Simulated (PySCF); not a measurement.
## C$_{7}$H$_{4}$F$_{2}$: NMR shielding calculation

The run: NMR shielding calculation of C$_{7}$H$_{4}$F$_{2}$. Method and program: GIAO LDA/pcSseg-1 NMR shielding, non-relativistic, gas phase (PySCF 2.14.0).

The geometry comes from this level: GFN2-xTB. Figures and captions count atoms from 1; the log counts them from 0 in places.

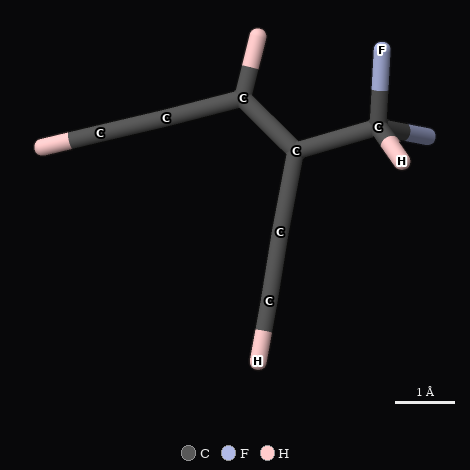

Figure 1. The input geometry (stick view, seen at a tilt).

The input:
```
{"job": {"kind": "nmr", "xc": "LDA", "basis": "pcSseg-1", "pop": false}, "charge": 0, "multiplicity": 1}
C      3.046059    -0.391135    -0.062240
C      1.874018    -0.653948    -0.016166
C      0.514049    -0.995380     0.028364
C     -0.477917    -0.110248    -0.176101
C     -0.257929     1.252418    -0.467800
C     -0.107216     2.418263    -0.714643
C     -1.926176    -0.532826    -0.141083
F     -2.102042    -1.675818     0.564714
F     -2.381778    -0.797196    -1.396927
H      4.067633    -0.155911    -0.100173
H      0.282263    -2.029942     0.246378
H      0.047660     3.432347    -0.933556
H     -2.583012     0.239863     0.290258
```

The first line tells a small driver script what to run in PySCF; the rest is the geometry in Å.

Run on 1 CPU thread, shared host.

Launch command:
```bash
OMP_NUM_THREADS=1 python <driver script> task.json out
```

What the program printed:
```
coarse grid: 12256 points
cycle   1  E = -464.6979070589  dE =  1.247e+00  |g| = 7.916e-01  |ddm| = 3.963e+00
cycle   2  E = -464.4769818420  dE =  2.209e-01  |g| = 1.374e+00  |ddm| = 2.230e+00
cycle   3  E = -464.7997256684  dE = -3.227e-01  |g| = 3.019e-01  |ddm| = 1.516e+00
cycle   4  E = -464.8161143833  dE = -1.639e-02  |g| = 1.762e-01  |ddm| = 3.901e-01
cycle   5  E = -464.8236858421  dE = -7.571e-03  |g| = 4.640e-02  |ddm| = 1.488e-01
cycle   6  E = -464.8240003915  dE = -3.145e-04  |g| = 2.687e-02  |ddm| = 5.999e-02
cycle   7  E = -464.8242016759  dE = -2.013e-04  |g| = 5.674e-03  |ddm| = 2.807e-02
cycle   8  E = -464.8242101148  dE = -8.439e-06  |g| = 1.957e-03  |ddm| = 7.891e-03
final grid: 123152 points
cycle   9  E = -464.9087983714  dE = -4.401e-05  |g| = 6.767e-03  |ddm| = 4.753e-02
cycle  10  E = -464.9087594277  dE =  3.894e-05  |g| = 1.500e-02  |ddm| = 1.784e-02
cycle  11  E = -464.9088040148  dE = -4.459e-05  |g| = 3.260e-03  |ddm| = 1.341e-02
cycle  12  E = -464.9088068258  dE = -2.811e-06  |g| = 6.905e-04  |ddm| = 3.182e-03
cycle  13  E = -464.9088069136  dE = -8.786e-08  |g| = 2.751e-04  |ddm| = 8.234e-04
cycle  14  E = -464.9088069259  dE = -1.225e-08  |g| = 1.503e-04  |ddm| = 3.422e-04
cycle  15  E = -464.9088069314  dE = -5.548e-09  |g| = 3.658e-05  |ddm| = 1.377e-04
cycle  16  E = -464.9088069317  dE = -2.723e-10  |g| = 1.380e-05  |ddm| = 3.805e-05
```

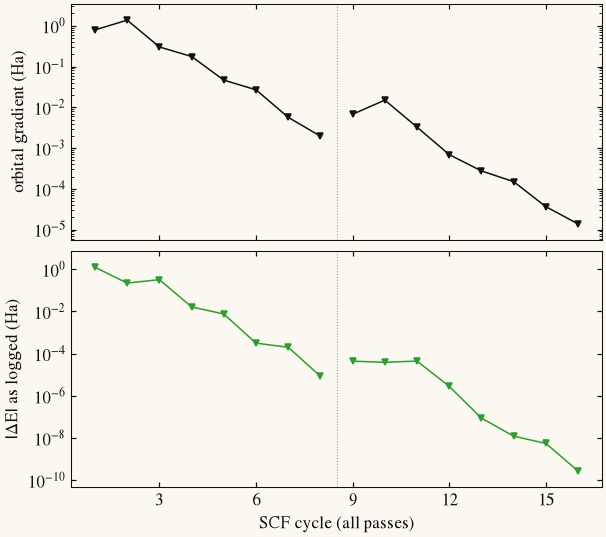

Figure 2. Convergence of the self-consistent field: orbital gradient and size of the energy change against the SCF cycle. The dotted line marks the change from a coarse to the final integration grid. The first 8 cycles use a coarse grid, the final grid takes over at cycle 9, and the field converges after 16 cycles in all.

```
converged SCF energy = -464.9088069317

GIAO shielding tensors (ppm)
atom      isotropic    diamagn.    paramagn.     s11        s22        s33       span
  0 C       72.426     260.800    -188.374     23.932     30.435    162.912    138.980
  1 C       88.615     250.384    -161.768    -12.067     -4.060    281.973    294.040
  2 C       52.072     253.441    -201.369    -59.675     53.152    162.739    222.415
  3 C       41.569     264.133    -222.564    -67.133     57.076    134.764    201.897
  4 C       90.022     246.843    -156.820     -8.484     -2.828    281.379    289.864
  5 C       76.937     260.848    -183.911     19.370     35.611    175.830    156.460
  6 C       54.973     235.380    -180.407     35.543     58.624     70.752     35.209
  7 F      295.937     471.846    -175.910    194.481    319.909    373.420    178.939
  8 F      266.200     469.866    -203.665    166.161    291.598    340.841    174.680
  9 H       27.640      33.805      -6.164     24.522     25.045     33.355      8.833
 10 H       24.468      27.906      -3.439     21.157     23.184     29.062      7.904
 11 H       27.892      33.589      -5.696     24.444     24.988     34.246      9.802
 12 H       24.390      25.943      -1.554     22.052     24.021     27.095      5.043
```

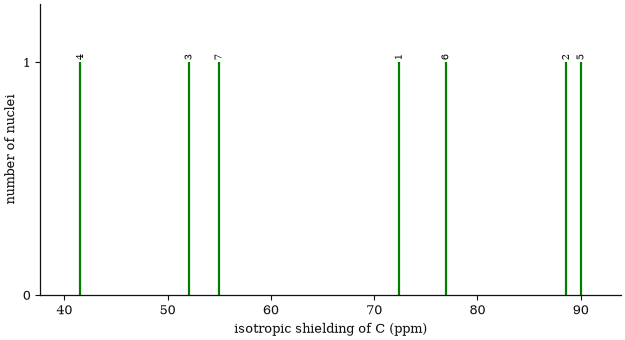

Figure 3. Isotropic shieldings of the carbon nuclei in this fixed geometry, labelled by atom number; shielding grows to the right, so chemical shift grows to the left. The least shielded is C4 (41.6 ppm), the most shielded C5 (90.0 ppm).

Key numbers:

```tsv
quantity	value
outcome	converged
total energy	−464.908807 hartree
HOMO	−6.45 eV
LUMO	−3.22 eV
dipole moment	2.15 D
isotropic shielding, C	41.6 to 90.0 ppm
isotropic shielding, F	266.2 to 295.9 ppm
isotropic shielding, H	24.4 to 27.9 ppm
wall time	25 s
peak memory	0.72 GiB
```

Settings chosen away from the usual ones: LDA/pcSseg-1.

Hardware: one thread of Arm Neoverse V1. The machine was shared with other jobs.
